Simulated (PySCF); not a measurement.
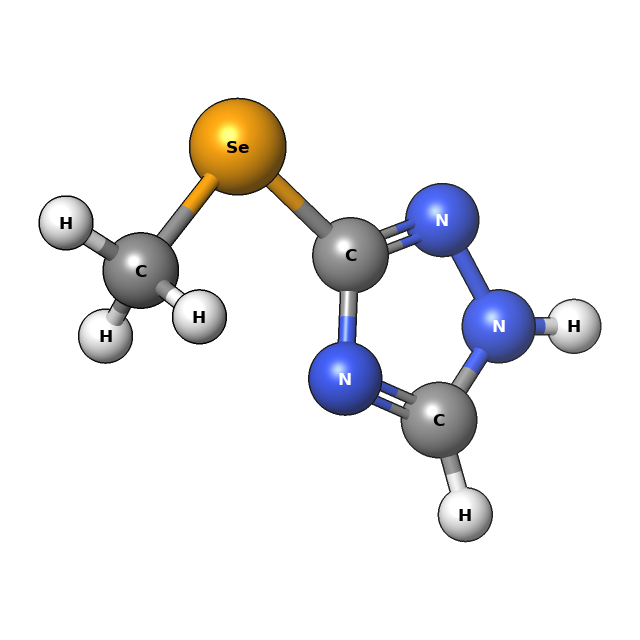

Multiple sticks mark multiple bonds (one Kekulé form).

Computed geometry: GFN2-xTB optimisation. No frequency run is at hand to confirm it as a minimum.

Describe the molecule.

It has 12 atoms: 3 carbon, 5 hydrogen, 3 nitrogen and 1 selenium (C₃H₅N₃Se). As SMILES it reads `C[Se]c1nc[nH]n1`. Independent rings (smallest set): 1 of 5 members, 1 of them aromatic. Coordination: 1 C tetrahedral; 1 Se bent; 2 C trigonal planar; 2 N bent; 1 N trigonal planar.

More results for the same structure follow; atom numbers are the same in all pictures, views and colours differ.

**Excitation**

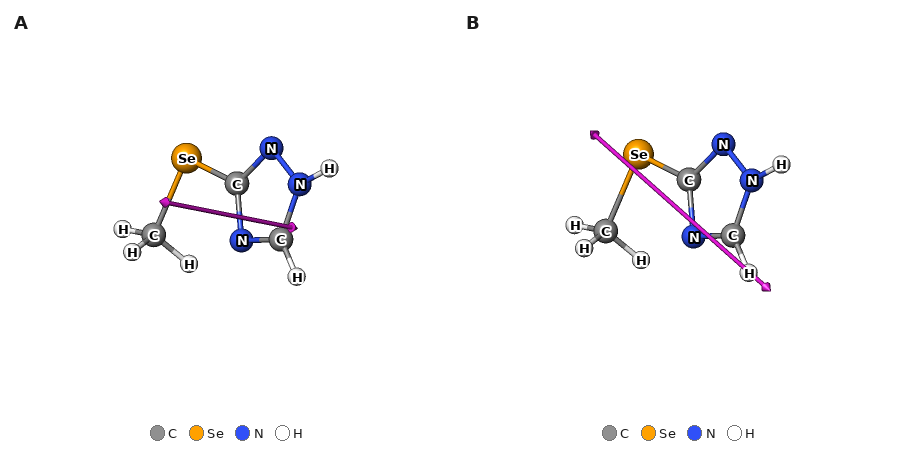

The double arrows show the directions of two transition dipoles from the ground state (lengths mean nothing). No frequency run is at hand to confirm it as a minimum. Properties computed with TDDFT CAM-B3LYP/def2-SVPD, vertical, gas phase, core orbitals frozen in the response (PySCF 2.14.0).

Question: One belongs to singlet state 3 and one to singlet state 5. Which is which?

Answer: A: state 3, 5.88 eV (211 nm), oscillator strength 0.027, mainly HOMO → LUMO+3 (weight 0.78).
B: state 5, 6.40 eV (194 nm), oscillator strength 0.17, mainly HOMO → LUMO+5 (weight 0.81).

**Polarisability**

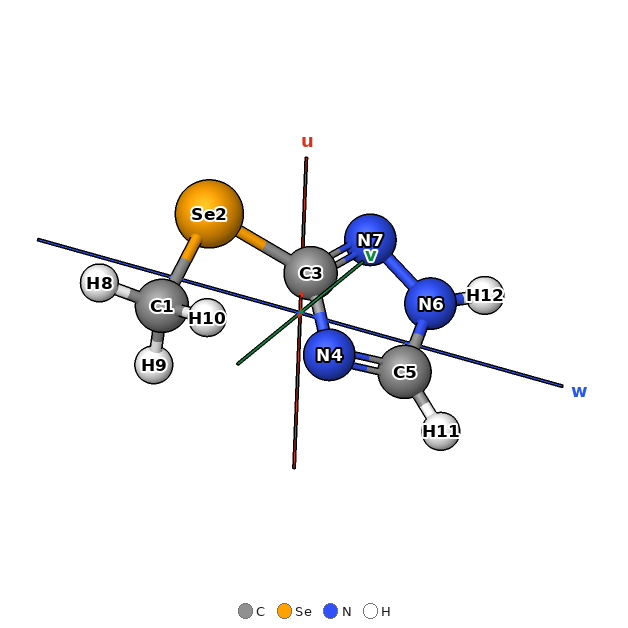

The lines u, v and w are the principal axes of the static dipole polarisability. No frequency run is at hand to confirm it as a minimum. Computed with CAM-B3LYP/def2-SVPD (PySCF 2.14.0).

Question: Along which axis is the molecule most polarisable, and along which least?

Answer: Most along w (nearly parallel to the N4–C5 bond), least along v.

Question: Give the three principal values.

Answer: u 81.2, v 55.8, w 107.2 bohr³; mean 81.4, anisotropy 44.6 bohr³.

**Quadrupole coupling**

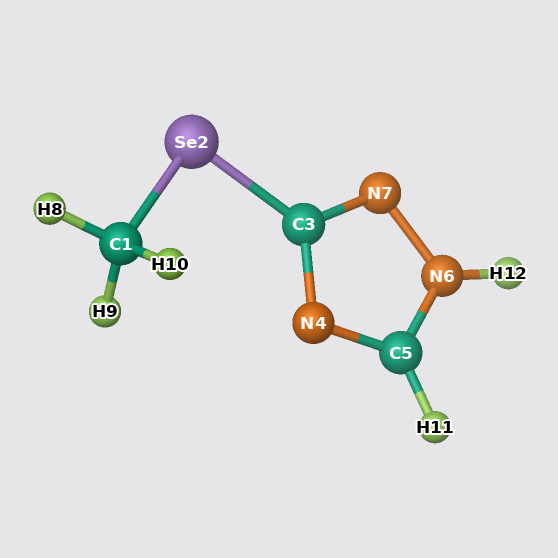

No frequency run is at hand to confirm it as a minimum. Electric field gradients from the ground-state density, B3LYP/pcJ-1 (pcSseg-1 on Se) (PySCF 2.14.0), non-relativistic apart from any core potentials.

Give the largest field-gradient component, the quadrupole coupling constant and the asymmetry for 14N at N4 (Q = 20.44 mb), 14N at N6 (Q = 20.44 mb), 14N at N7 (Q = 20.44 mb), 2H at H8 (Q = 2.86 mb), 2H at H9 (Q = 2.86 mb), 2H at H10 (Q = 2.86 mb), 2H at H11 (Q = 2.86 mb).

| atom | V_zz (a.u.) | e²qQ/h (MHz) | η |
| --- | --- | --- | --- |
| N4 | −0.910 | −4.37 | 0.07 |
| N6 | −0.725 | −3.48 | 0.44 |
| N7 | −0.992 | −4.76 | 0.88 |
| H8 | 0.305 | 0.205 | 0.05 |
| H9 | 0.302 | 0.203 | 0.04 |
| H10 | 0.302 | 0.203 | 0.04 |
| H11 | 0.331 | 0.222 | 0.09 |

**Spin–spin coupling**

No frequency run is at hand to confirm it as a minimum. Level of theory: B3LYP/pcJ-1 (pcSseg-1 on Se) indirect spin-spin coupling, non-relativistic, gas phase (PySCF 2.14.0). Isotopes: 13C, 1H, 15N.

Give the spin–spin coupling constants of these pairs, with the number of bonds between them: C3/N4, C3/N7, C5/N6, N6/H12, C3/N6, N4/N7, N6/H11, N7/H12, C1/N7, N4/H12, N7/H11.

```
   pair  bonds apart  J (Hz)
 C3, N4            1     9.2
 C3, N7            1     4.2
 C5, N6            1   −10.8
N6, H12            1  −112.9
 C3, N6            2    −2.9
 N4, N7            2    −1.7
N6, H11            2   −10.7
N7, H12            2   −11.0
 C1, N7            3    −1.2
N4, H12            3     0.6
N7, H11            3     0.8
```

The geometry is semi-empirical. Around Se such bond lengths and angles can be off by a tenth of an ångström or more and by several degrees, and values that hang on the shape move with them.

Timing: of two timed runs behind this (inputs of 12 atoms), the shorter took 82 s of wall time and the longer 2 min, on one thread of Arm Neoverse N1. For example: TDDFT CAM-B3LYP/def2-SVPD, 82 s. The hosts were shared, so the times are rough.
